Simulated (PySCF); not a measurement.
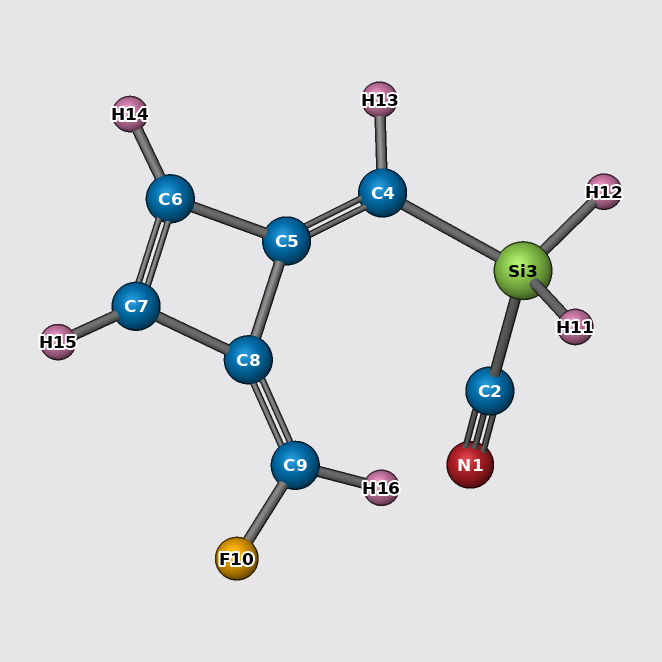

The questions are on isotropic NMR shieldings of the C atoms. The computed structure is the end point of a GFN2-xTB optimisation. No frequency run is at hand to confirm it as a minimum. Properties computed with GIAO PBE0/pcSseg-1 NMR shielding, non-relativistic, gas phase (PySCF 2.14.0).

Give the isotropic NMR shieldings of the C atoms atom by atom.

| atom | σ (ppm) |
| --- | --- |
| C2 | 62.8 |
| C4 | 87.6 |
| C5 | 18.7 |
| C6 | 36.2 |
| C7 | 29.8 |
| C8 | 55.7 |
| C9 | 39.4 |

The geometry is semi-empirical. Around Si such bond lengths and angles can be off by a tenth of an ångström or more and by several degrees, and values that hang on the shape move with them.

Run time: the PBE0/pcSseg-1 NMR shielding run behind this (16 atoms in its input) took 86 s (wall time) on one thread of Arm Neoverse N1, with a peak memory of 0.93 GiB. The host was shared with other jobs, which can slow a run.
